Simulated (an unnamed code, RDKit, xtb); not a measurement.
**C6H10F2: ranking a sample of isomers**

Which of a sample of isomers of C6H10F2 is the most stable in the gas at 298.15 K, and what are its properties? The sample is small against all isomers, and the most stable one of this formula need not be in it.

Plan: many cheap relaxations first (GFN2-xTB), then density-functional screening, relaxation at B3LYP/def2-SVP, vibrations (at GFN2-xTB) and a final energy. The numbers are computed, not measured.

## Step 1: Drawing up candidates

Isomers were taken from a list of plausible structures; this is a sample, not all of them. That gives 14 candidates.

```csv
label,SMILES,spin
c006,FC1(F)CCCCC1,singlet
c024,C[C@](F)(CF)C1CC1,singlet
c234,C[C@H](/C=C/F)CCF,singlet
c246,F[C@@H]1CCC[C@@H](F)C1,singlet
c384,FC(F)CC1CCC1,singlet
c409,CC(C)=C(C)C(F)F,singlet
c425,C/C(F)=C(\C)[C@H](C)F,singlet
c556,C/C(=C/F)C[C@H](C)F,singlet
c712,CC[C@@]1(F)C[C@@H]1CF,singlet
c787,F[C@@H]1CCCC[C@H]1F,singlet
c864,C=C(CCF)CCF,singlet
c903,C[C@@]1(F)CC[C@@H](F)C1,singlet
c931,C=CC[C@@H](F)[C@H](C)F,singlet
c941,CCC/C=C\C(F)F,singlet
```

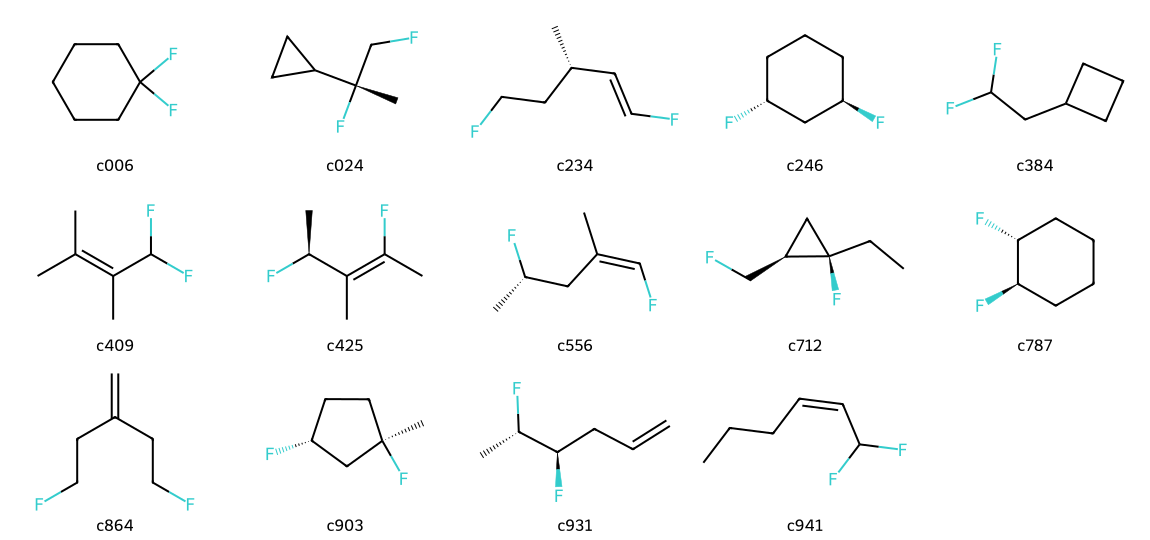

Structural formulas of the candidates.

Candidates are built by distance geometry, with a force field where one applies, in up to four conformers (letters a to d).

## Step 2: Cheap relaxation of all starts

All 44 starts are relaxed the same way. One of them, c234a (taken from a list of plausible isomers, embedded by distance geometry and MMFF94), in full:

Contents of start.xyz:

```xyz
18
c234a
C     -0.575227     0.953783    -1.719660
C     -0.361342     0.397408    -0.318200
C     -0.659638    -1.051969    -0.272541
C      0.242916    -1.986830     0.091283
C     -1.236700     1.195048     0.698881
C     -0.953896     0.850985     2.088086
F     -0.099858    -3.324813     0.114987
F      0.341979     1.172293     2.419311
H      0.081393     0.403689    -2.456604
H     -0.331512     1.973919    -1.746120
H     -1.595321     0.851729    -2.054578
H      0.684481     0.611989    -0.061346
H     -1.630663    -1.430138    -0.573437
H      1.265855    -1.816545     0.403130
H     -2.319522     1.010728     0.471102
H     -1.082055     2.250783     0.571828
H     -1.587192     1.442441     2.778104
H     -1.122126    -0.222581     2.393828
```

Command:

```
$ xtb start.xyz --gfn 2 --opt
```

The program printed, cut to the lines that bear on the results:

```text
* xtb version 6.7.1
[...]
          :  # basis functions                  42          :
[...]
          :  # electrons                        48          :
[...]
          :  Hamiltonian                  GFN2-xTB          :
[...]
          :  net charge                          0          :
          :  unpaired electrons                  0          :
[...]
   *** convergence criteria satisfied after 10 iterations ***
[...]
   *** GEOMETRY OPTIMIZATION CONVERGED AFTER 8 ITERATIONS ***
[...]
   *** convergence criteria satisfied after 3 iterations ***
[...]
         ::                     SUMMARY                     ::
         :::::::::::::::::::::::::::::::::::::::::::::::::::::
         :: total energy             -27.390915575700 Eh    ::
         :: gradient norm              0.000575258291 Eh/a0 ::
         :: HOMO-LUMO gap              5.224613851270 eV    ::
         ::.................................................::
         :: SCC energy               -27.689202181473 Eh    ::
         :: -> isotropic ES            0.026871327010 Eh    ::
         :: -> anisotropic ES          0.000890377798 Eh    ::
         :: -> anisotropic XC          0.002385390904 Eh    ::
         :: -> dispersion             -0.011094011167 Eh    ::
         :: repulsion energy           0.298286605773 Eh    ::
         :: add. restraining           0.000000000000 Eh    ::
         :: total charge               0.000000000000 e     ::
         :::::::::::::::::::::::::::::::::::::::::::::::::::::
[...]
        24        2.0000           -0.4129705             -11.2375 (HOMO)
        25                         -0.2209694              -6.0129 (LUMO)
[...]
     #   Z          covCN         q      C6AA      α(0)
     1   6          3.758    -0.109    22.638     6.783
     2   6          3.857    -0.013    20.768     6.481
     3   6          2.896    -0.057    29.420     8.893
     4   6          2.695     0.115    25.452     8.257
     5   6          3.807    -0.069    21.818     6.649
     6   6          3.608     0.105    19.339     6.353
     7   9          0.786    -0.222    11.470     4.001
     8   9          0.784    -0.259    11.858     4.068
     9   1          0.925     0.044     2.399     2.422
    10   1          0.925     0.045     2.388     2.417
    11   1          0.925     0.043     2.409     2.427
    12   1          0.924     0.053     2.283     2.363
    13   1          0.926     0.062     2.177     2.308
    14   1          0.926     0.054     2.268     2.355
[...]
     #   Z sym  total        # sym  WBO       # sym  WBO       # sym  WBO
 ---------------------------------------------------------------------------
     1   6      3.995 --     2      0.995    11      0.986     9      0.986
                            10      0.984
     2   6      3.994 --     3      1.014     1      0.995     5      0.982
                            12      0.965
     3   6      3.988 --     4      1.892     2      1.014    13      0.960
     4   6      3.878 --     3      1.892     7      0.967    14      0.958
     5   6      3.994 --     6      1.006     2      0.982    15      0.974
                            16      0.972
     6   6      3.901 --     5      1.006    17      0.971    18      0.970
                             8      0.935
     7   9      1.094 --     4      0.967
     8   9      0.994 --     6      0.935
     9   1      0.998 --     1      0.986
[...]
molecular dipole:
                 x           y           z       tot (Debye)
 q only:       -0.638       0.730      -0.452
   full:       -0.712       0.731      -0.419       2.803
molecular quadrupole (traceless):
[...]
          | TOTAL ENERGY              -27.390915575700 Eh   |
          | GRADIENT NORM               0.000575258291 Eh/α |
          | HOMO-LUMO GAP               5.224613851270 eV   |
           -------------------------------------------------
[...]
```

## Step 3: What the search left

44 of the 44 relaxations converged; 2 ended on a minimum already found. 42 distinct structures remain, the lowest 22 here:

```csv
label,start,SMILES after,spin,energy (kcal/mol)
c006a,drawn,FC1(F)CCCCC1,singlet,0.0
c903a,drawn,C[C@@]1(F)CC[C@@H](F)C1,singlet,4.4
c006b,drawn,FC1(F)CCCCC1,singlet,4.5
c787a,drawn,F[C@@H]1CCCC[C@H]1F,singlet,6.4
c246a,drawn,F[C@@H]1CCC[C@@H](F)C1,singlet,8.5
c787b,drawn,F[C@@H]1CCCC[C@H]1F,singlet,9.6
c384d,drawn,FC(F)CC1CCC1,singlet,23.5
c384b,drawn,FC(F)CC1CCC1,singlet,23.9
c384a,drawn,FC(F)CC1CCC1,singlet,24.4
c425a,drawn,C/C(F)=C(\C)[C@H](C)F,singlet,29.0
c425b,drawn,C/C(F)=C(\C)[C@H](C)F,singlet,29.3
c409c,drawn,CC(C)=C(C)C(F)F,singlet,29.6
c409a,drawn,CC(C)=C(C)C(F)F,singlet,30.5
c556a,drawn,C/C(=C/F)C[C@H](C)F,singlet,30.8
c409b,drawn,CC(C)=C(C)C(F)F,singlet,30.8
c556b,drawn,C/C(=C/F)C[C@H](C)F,singlet,31.2
c425c,drawn,C/C(F)=C(\C)[C@H](C)F,singlet,31.4
c556d,drawn,C/C(=C/F)C[C@H](C)F,singlet,31.5
c024a,drawn,C[C@](F)(CF)C1CC1,singlet,32.0
c712a,drawn,CC[C@@]1(F)C[C@@H]1CF,singlet,32.2
c712b,drawn,CC[C@@]1(F)C[C@@H]1CF,singlet,32.3
c712c,drawn,CC[C@@]1(F)C[C@@H]1CF,singlet,32.7
```

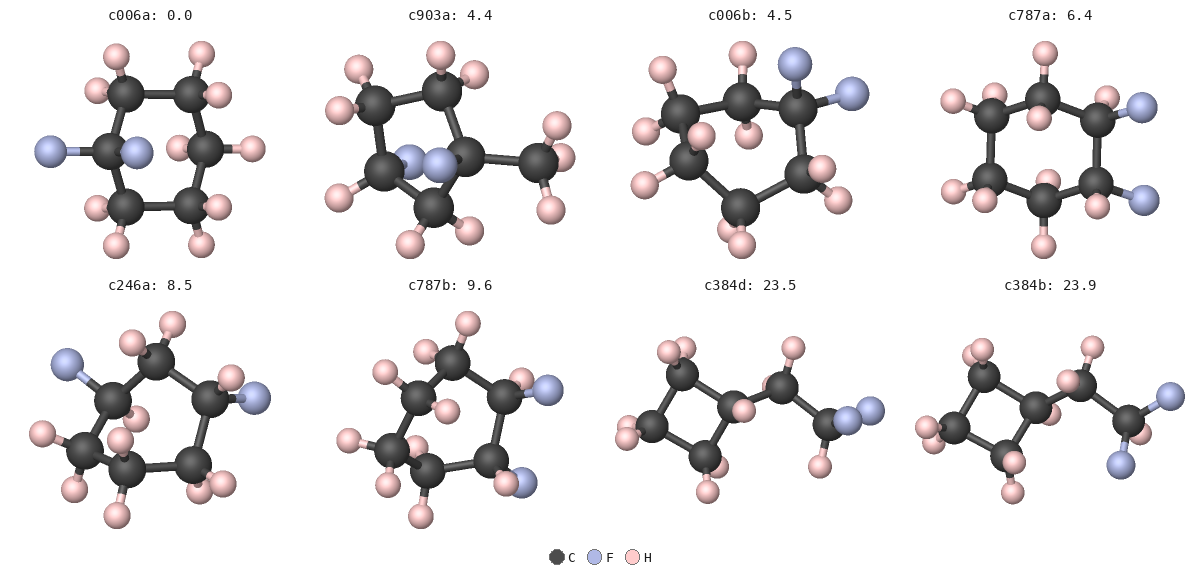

The 8 lowest minima that did not fall apart, with their GFN2-xTB energies in kcal/mol.

## Step 4: Second filter: single points

A choice of the minima (the low ones first, few conformers of a pattern, up to a cap) and the lowest that fell apart get a single point at r2SCAN-D4/def2-SVP on the tight-binding geometry, and one at HF/STO-3G for comparison. The lowest singlets are also tried as triplets at the same geometry (label ending in t). Within 30 kcal/mol but not screened, among others: c384a. The first, c006a:

Contents of input.yaml:

```yaml
basis:
  gaussian: {orbitals: def2-SVP}
crystal:
  periodic: [false, false, false]
  atoms:
    - {symbol: C, position_ang: [-0.283504, 0.804927, 1.218148]}
    - {symbol: C, position_ang: [-0.489658, 0.748860, -0.288699]}
    - {symbol: C, position_ang: [0.739108, 0.150060, -0.968661]}
    - {symbol: C, position_ang: [1.056509, -1.225746, -0.389768]}
    - {symbol: C, position_ang: [1.312471, -1.118126, 1.110824]}
    - {symbol: C, position_ang: [0.093035, -0.539399, 1.824257]}
    - {symbol: F, position_ang: [-1.421036, 1.278669, 1.820700]}
    - {symbol: F, position_ang: [0.670928, 1.736979, 1.523309]}
    - {symbol: H, position_ang: [-0.681733, 1.759988, -0.652011]}
    - {symbol: H, position_ang: [-1.373474, 0.138129, -0.480302]}
    - {symbol: H, position_ang: [1.591873, 0.813908, -0.813498]}
    - {symbol: H, position_ang: [0.558055, 0.077741, -2.041904]}
    - {symbol: H, position_ang: [1.936334, -1.639465, -0.884623]}
    - {symbol: H, position_ang: [0.218515, -1.902615, -0.571565]}
    - {symbol: H, position_ang: [1.542090, -2.099513, 1.528072]}
    - {symbol: H, position_ang: [2.170829, -0.466433, 1.286081]}
    - {symbol: H, position_ang: [0.294820, -0.398055, 2.887580]}
    - {symbol: H, position_ang: [-0.766901, -1.203293, 1.720223]}
hamiltonian: {xc: {name: r2SCAN}, dispersion: d4}
scf: {lower_state_search: "off"}
```

Command:

```
$ dft run input.yaml --threads 4 --pin off --max-ram 7830MiB --events-out events.jsonl --progress --plain --runs-dir runs
```

The program printed, cut to the lines that bear on the results:

```text
Warning: RAYON_NUM_THREADS=4 ignored (pool sized by the plan → 4); use --threads N
Functional definition: r2SCAN
  name "r2SCAN"
[...]
1824 factors; their error is unknown
[...]
mean field -11804.77414987 eV, -433.8174484444 hartree, gradient 5.0e-6 eV, S^2 0.000000; 0 other end points of the search recorded, 0 dependent functions left out
reference -11804.77416028 eV, -433.8174488271 hartree; 32, 32 occupied and 130, 130 virtual orbitals, 1824 factors
Total energy: -11804.88738321 eV, -433.8216096930 hartree
Checks for a lower state left out: stability, starts, cluster_reference, orbital_swaps, neighbouring_geometries, increment
```

Run time: 2.6 s. Hardware: 4 threads of Arm Neoverse V1, shared host; peak memory 0.23 GiB.

Relative energies in kcal/mol, each column from its lowest structure that stays in one piece:

```csv
label,SMILES,spin,GFN2-xTB,HF/STO-3G,r2SCAN-D4/def2-SVP
c006a,FC1(F)CCCCC1,singlet,0.0,0.0,0.0
c006b,FC1(F)CCCCC1,singlet,4.5,5.2,6.3
c787a,F[C@@H]1CCCC[C@H]1F,singlet,6.4,10.6,13.0
c903a,C[C@@]1(F)CC[C@@H](F)C1,singlet,4.4,11.0,13.1
c246a,F[C@@H]1CCC[C@@H](F)C1,singlet,8.5,14.8,18.0
c787b,F[C@@H]1CCCC[C@H]1F,singlet,9.6,15.3,18.7
c425b,C/C(F)=C(\C)[C@H](C)F,singlet,29.3,51.3,30.0
c409c,CC(C)=C(C)C(F)F,singlet,29.6,52.7,30.1
c425a,C/C(F)=C(\C)[C@H](C)F,singlet,29.0,50.8,31.5
c384b,FC(F)CC1CCC1,singlet,23.9,34.0,34.2
c384d,FC(F)CC1CCC1,singlet,23.5,33.7,34.4
c006at,FC1(F)CCCCC1,triplet,–,–,190.7
c787at,F[C@@H]1CCCC[C@H]1F,triplet,–,–,200.9
```

## Step 5: Refinement at B3LYP/def2-SVP

4 candidates are relaxed at B3LYP/def2-SVP (chosen among the lowest in one piece, one conformer a pattern). The first, c006a:

Contents of input.yaml:

```yaml
crystal:
  periodic: [false, false, false]
  atoms:
    - symbol: C
      position_ang: [-0.283504, 0.804927, 1.218148]
    - symbol: C
      position_ang: [-0.489658, 0.748860, -0.288699]
    - symbol: C
      position_ang: [0.739108, 0.150060, -0.968661]
    - symbol: C
      position_ang: [1.056509, -1.225746, -0.389768]
    - symbol: C
      position_ang: [1.312471, -1.118126, 1.110824]
    - symbol: C
      position_ang: [0.093035, -0.539399, 1.824257]
    - symbol: F
      position_ang: [-1.421036, 1.278669, 1.820700]
    - symbol: F
      position_ang: [0.670928, 1.736979, 1.523309]
    - symbol: H
      position_ang: [-0.681733, 1.759988, -0.652011]
    - symbol: H
      position_ang: [-1.373474, 0.138129, -0.480302]
    - symbol: H
      position_ang: [1.591873, 0.813908, -0.813498]
    - symbol: H
      position_ang: [0.558055, 0.077741, -2.041904]
    - symbol: H
      position_ang: [1.936334, -1.639465, -0.884623]
    - symbol: H
      position_ang: [0.218515, -1.902615, -0.571565]
    - symbol: H
      position_ang: [1.542090, -2.099513, 1.528072]
    - symbol: H
      position_ang: [2.170829, -0.466433, 1.286081]
    - symbol: H
      position_ang: [0.294820, -0.398055, 2.887580]
    - symbol: H
      position_ang: [-0.766901, -1.203293, 1.720223]
basis:
  gaussian:
    orbitals: def2-SVP
hamiltonian:
  xc: {name: B3LYP}
scf:
  lower_state_search: off
relax:
  f_tol: 0.006
```

Command:

```
$ dft run input.yaml --threads 4 --pin off --max-ram 7830MiB --events-out events.jsonl --progress --plain --runs-dir runs
```

The program printed, cut to the lines that bear on the results:

```text
Warning: RAYON_NUM_THREADS=4 ignored (pool sized by the plan → 4); use --threads N
[...]
Functional definition: B3LYP
  name "B3LYP"
[...]
1838 factors; integrals over basis functions are off by at most 3.0e-4 eV
[...]
mean field -11810.99613777 eV, -434.0461022824 hartree, gradient 6.1e-6 eV, S^2 0.000000; 0 other end points of the search recorded, 0 dependent functions left out
[...]
reference -11810.99637281 eV, -434.0461109199 hartree; 32, 32 occupied and 130, 130 virtual orbitals, 1838 factors
relax step   1: F+E_penalty+E_count = -11810.99613777 eV  Δ(F+E_penalty+E_count) = +0.000e0 eV  max|allowed force component| = 5.475e-1 eV/Å  Δτ_max = 0.0000 Å  (15 SCF iters, accepted)
[...]
relax step   5: F+E_penalty+E_count = -11811.05157697 eV  Δ(F+E_penalty+E_count) = -6.601e-5 eV  max|allowed force component| = 6.923e-3 eV/Å  Δτ_max = 0.0074 Å  (13 SCF iters, accepted)
[...]
Atom 9 at    -1.398526     0.158751    -0.476094 Å, force     0.000769    -0.000375    -0.000235 eV/Å
Atom 10 at     1.579803     0.836258    -0.874717 Å, force    -0.000221     0.000350    -0.000272 eV/Å
Atom 11 at     0.526022     0.065089    -2.067475 Å, force    -0.000478     0.000510    -0.000425 eV/Å
Atom 12 at     1.991585    -1.616821    -0.885993 Å, force     0.000495    -0.000251    -0.000299 eV/Å
Atom 13 at     0.275457    -1.939001    -0.609165 Å, force    -0.000059    -0.000312    -0.000179 eV/Å
Atom 14 at     1.520789    -2.134407     1.539505 Å, force    -0.000136    -0.000227     0.000780 eV/Å
Atom 15 at     2.188618    -0.509870     1.332818 Å, force    -0.000009    -0.000124     0.000477 eV/Å
Atom 16 at     0.276628    -0.374162     2.907841 Å, force     0.000285     0.000454    -0.000570 eV/Å
Atom 17 at    -0.786038    -1.195494     1.744755 Å, force     0.000688    -0.000194    -0.000515 eV/Å
Dipole moment:     0.090257    -0.397149    -0.267068 e Å
Checks for a lower state left out: stability, starts, cluster_reference, orbital_swaps, neighbouring_geometries, increment
```

Wall time 19 s (4 threads of Arm Neoverse V1, shared host); peak memory 0.5 GiB.

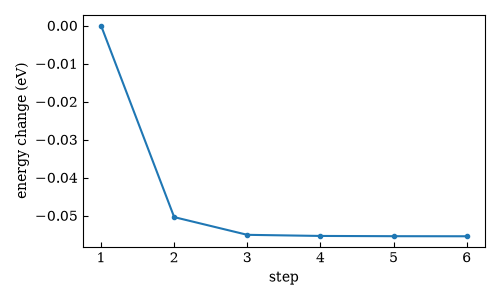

Energy along the run, all evaluated steps.

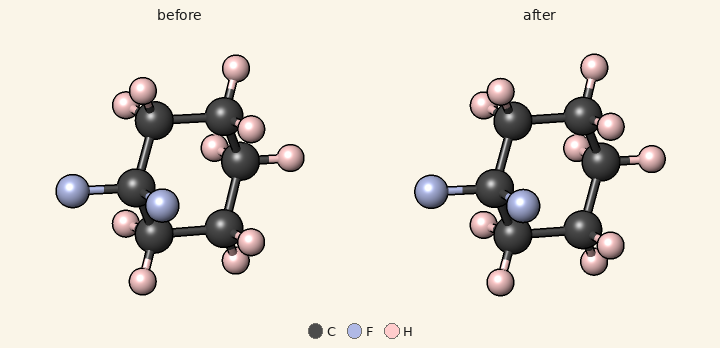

Before and after, at one scale.

After the run. Some bond lengths: C1–C2 1.520 Å, C2–C3 1.535 Å, C3–C4 1.535 Å, C4–C5 1.535 Å, C1–C6 1.520 Å, C5–C6 1.535 Å, C1–F7 1.369 Å, C1–F8 1.378 Å, C2–H9 1.101 Å, C2–H10 1.103 Å, C3–H11 1.103 Å, C3–H12 1.102 Å, C4–H13 1.102 Å, C4–H14 1.106 Å, C5–H15 1.102 Å, C5–H16 1.103 Å. Some angles: C1–C2–C3 111.2°, C2–C1–C6 113.7°, C2–C1–F7 109.7°, C2–C1–F8 108.7°, C6–C1–F7 109.7°, C6–C1–F8 108.7°, F7–C1–F8 106.0°, C2–C3–C4 111.5°, C3–C4–C5 111.5°, C4–C5–C6 111.5°.

## Step 6: The relaxed candidates

```csv
label,spin,r2SCAN-D4/def2-SVP (kcal/mol),"B3LYP/def2-SVP, relaxed (kcal/mol)",time
c006a,singlet,0.0,0.0,19 s
c787a,singlet,13.0,11.4,16 s
c903a,singlet,13.1,11.9,26 s
c246a,singlet,18.0,16.5,20 s
```

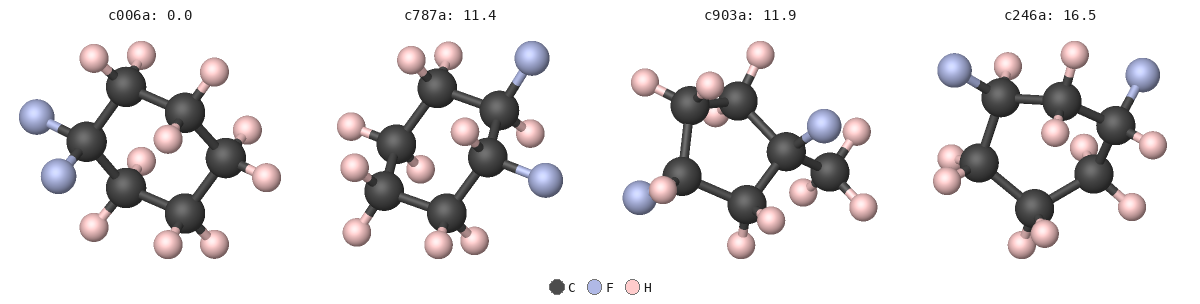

The relaxed structures, with energies at B3LYP/def2-SVP in kcal/mol.

## Step 7: Harmonic analysis of the finalists

The lowest few in one piece go on as finalists (c246a drops out). In this search the thermal terms come from GFN2-xTB at its own nearest minimum. The first, c006a:

Contents of start.xyz:

```xyz
18
c006a
C     -0.292634     0.809802     1.223697
C     -0.495145     0.760746    -0.282428
C      0.723661     0.149144    -0.986727
C      1.088011    -1.219919    -0.394772
C      1.305479    -1.137292     1.122916
C      0.088497    -0.529718     1.833824
F     -1.425624     1.286744     1.826997
F      0.701478     1.722010     1.505783
H     -0.699800     1.784756    -0.632603
H     -1.398526     0.158751    -0.476094
H      1.579803     0.836258    -0.874717
H      0.526022     0.065089    -2.067475
H      1.991585    -1.616821    -0.885993
H      0.275457    -1.939001    -0.609165
H      1.520789    -2.134407     1.539505
H      2.188618    -0.509870     1.332818
H      0.276628    -0.374162     2.907841
H     -0.786038    -1.195494     1.744755
```

Command:

```
$ xtb start.xyz --gfn 2 --ohess tight
```

The program printed, cut to the lines that bear on the results:

```text
* xtb version 6.7.1
[...]
          :  # basis functions                  42          :
[...]
          :  # electrons                        48          :
[...]
          :  Hamiltonian                  GFN2-xTB          :
[...]
          :  net charge                          0          :
          :  unpaired electrons                  0          :
[...]
   *** convergence criteria satisfied after 9 iterations ***
[...]
   *** GEOMETRY OPTIMIZATION CONVERGED AFTER 7 ITERATIONS ***
[...]
   *** convergence criteria satisfied after 3 iterations ***
[...]
         ::                     SUMMARY                     ::
         :::::::::::::::::::::::::::::::::::::::::::::::::::::
         :: total energy             -27.447460861190 Eh    ::
         :: gradient norm              0.000134416194 Eh/a0 ::
         :: HOMO-LUMO gap             11.719190396175 eV    ::
         ::.................................................::
         :: SCC energy               -27.713658524287 Eh    ::
         :: -> isotropic ES            0.031909522320 Eh    ::
         :: -> anisotropic ES          0.000754082972 Eh    ::
         :: -> anisotropic XC         -0.001396469546 Eh    ::
         :: -> dispersion             -0.011912994864 Eh    ::
         :: repulsion energy           0.266197663097 Eh    ::
         :: add. restraining           0.000000000000 Eh    ::
         :: total charge              -0.000000000000 e     ::
         :::::::::::::::::::::::::::::::::::::::::::::::::::::
[...]
        24        2.0000           -0.4302081             -11.7066 (HOMO)
        25                          0.0004642               0.0126 (LUMO)
[...]
molecular dipole:
                 x           y           z       tot (Debye)
 q only:        0.308      -1.021      -0.707
   full:        0.255      -1.065      -0.720       3.332
molecular quadrupole (traceless):
[...]
          | TOTAL ENERGY              -27.447460861190 Eh   |
          | TOTAL ENTHALPY            -27.287846819836 Eh   |
          | TOTAL FREE ENERGY         -27.327440086232 Eh   |
          | GRADIENT NORM               0.000134428313 Eh/α |
[...]
```

## Step 8: Thermal terms of the finalists

As xtb prints them, at 298.15 K, with its own treatment of low modes:

```csv
label,SMILES,spin,lowest mode (cm⁻¹),zero-point (kcal/mol),G − E (kcal/mol)
c006a,FC1(F)CCCCC1,singlet,119,95.0,75.3
c787a,F[C@@H]1CCCC[C@H]1F,singlet,102,95.0,75.5
c903a,C[C@@]1(F)CC[C@@H](F)C1,singlet,38,93.9,73.7
```

(Continued in part 2 of 2.)
